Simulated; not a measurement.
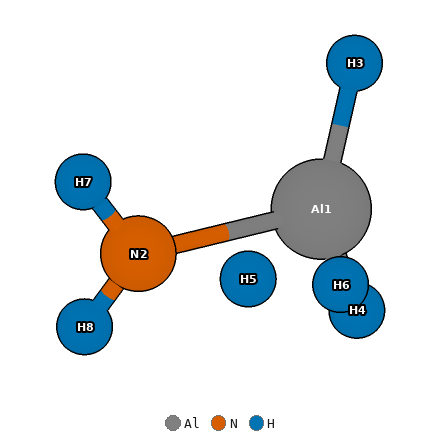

The system is the reacting system AlH6N (fragments AlH₄N + H₂ where the first distance is long, AlH₆N where the second is long); the picture shows the reference structure. First axis: distance Al1–H6 (bond that forms). Second axis: distance H5–H6 (bond that breaks). Relaxed at each point: all other coordinates. The scan uses a 13 × 13 grid. Points are written as (first, second). All energies are given in eV relative to the lowest grid point. Energies and slopes of some neighbouring points disagree (a jump in structure or state, or too coarse a mesh). The reference is spin-restricted, so regions where a bond is pulled apart into radicals lie too high. All numbers below come from RKS PBE0-D4/def2-TZVP.

Its coordinates:

```json
{"atom": "Al", "x (Å)": "-0.4255", "y (Å)": "-0.9122", "z (Å)": "0.5276"}
{"atom": "N", "x (Å)": "-0.0076", "y (Å)": "0.9491", "z (Å)": "-0.6382"}
{"atom": "H", "x (Å)": "-0.6169", "y (Å)": "-2.1762", "z (Å)": "-0.3936"}
{"atom": "H", "x (Å)": "-1.0773", "y (Å)": "-0.6165", "z (Å)": "1.9315"}
{"atom": "H", "x (Å)": "1.0174", "y (Å)": "0.3307", "z (Å)": "-0.0207"}
{"atom": "H", "x (Å)": "1.4936", "y (Å)": "-0.3402", "z (Å)": "0.5239"}
{"atom": "H", "x (Å)": "-0.0572", "y (Å)": "0.9255", "z (Å)": "-1.6471"}
{"atom": "H", "x (Å)": "-0.3262", "y (Å)": "1.8399", "z (Å)": "-0.2834"}
```

Range: distance Al1–H6 (bond that forms) from 1.368 to 3.168 Å; distance H5–H6 (bond that breaks) from 0.666 to 2.166 Å.

> Predict the map.

The lowest grid point is at (1.560 Å, 2.166 Å). It lies at the edge of the scanned range, so the true minimum may lie outside. Some other grid points that lie below all their computed neighbours, which need not make them true minima: (2.624 Å, 0.733 Å) (0.37 eV higher). The highest grid point, (3.168 Å, 2.166 Å), lies 2.80 eV above the lowest.

```csv
"second ↓, first →",1.368,1.449,1.560,1.686,1.824,1.971,2.125,2.286,2.452,2.624,2.801,2.982,3.168
2.166,0.47,0.17,0.00,0.02,0.19,0.47,0.81,1.18,1.55,1.90,2.23,2.53,2.80
2.011,0.54,0.24,0.06,0.07,0.24,0.51,0.84,1.20,1.56,1.90,2.22,2.51,2.76
1.860,0.63,0.33,0.14,0.15,0.31,0.57,0.89,1.24,1.58,1.91,2.22,2.49,2.73
1.713,0.74,0.43,0.24,0.24,0.39,0.64,0.95,1.29,1.62,1.93,2.22,2.47,2.70
1.570,0.88,0.57,0.37,0.36,0.50,0.73,1.03,1.35,1.66,1.95,2.22,2.45,2.65
1.431,1.05,0.74,0.53,0.50,0.63,0.85,1.12,1.42,1.71,1.98,2.22,2.41,2.56
1.297,1.27,0.94,0.72,0.68,0.79,0.98,1.23,1.50,1.75,1.98,2.15,2.25,2.30
1.168,1.52,1.18,0.95,0.89,0.97,1.13,1.33,1.54,1.67,1.71,1.74,1.77,1.79
1.046,1.82,1.46,1.20,1.10,1.13,1.20,1.21,1.20,1.20,1.21,1.22,1.23,1.24
0.931,2.09,1.66,1.44,1.14,0.95,0.84,0.78,0.75,0.74,0.74,0.75,0.76,0.77
0.826,1.92,1.47,1.06,0.86,0.67,0.55,0.49,0.46,0.45,0.44,0.45,0.45,0.46
0.733,1.91,1.46,1.04,0.75,0.60,0.49,0.42,0.39,0.37,0.37,0.37,0.37,0.37
0.666,2.08,1.63,1.21,0.92,0.76,0.64,0.57,0.54,0.52,0.51,0.51,0.51,0.51
```

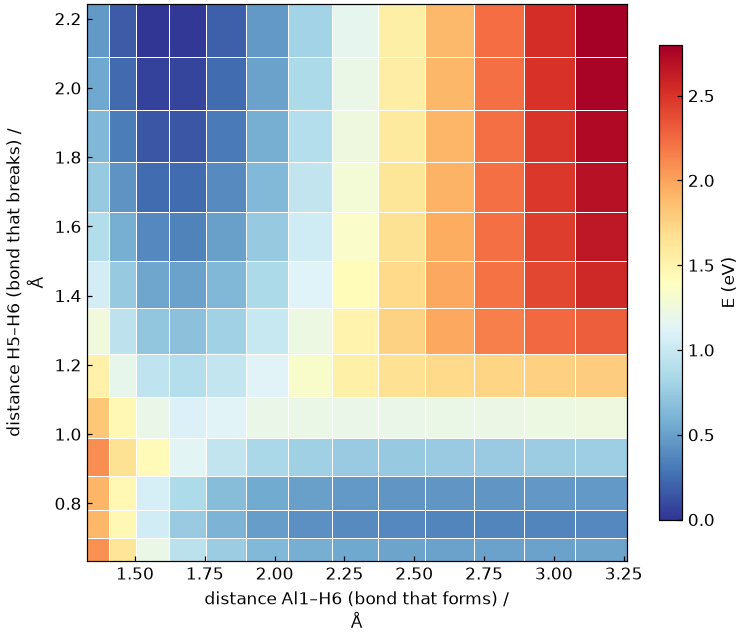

Drawn: one coloured cell a grid point.

The whole map (169 points run) took 25 min on 1 thread of Arm Neoverse V1, on a shared host.
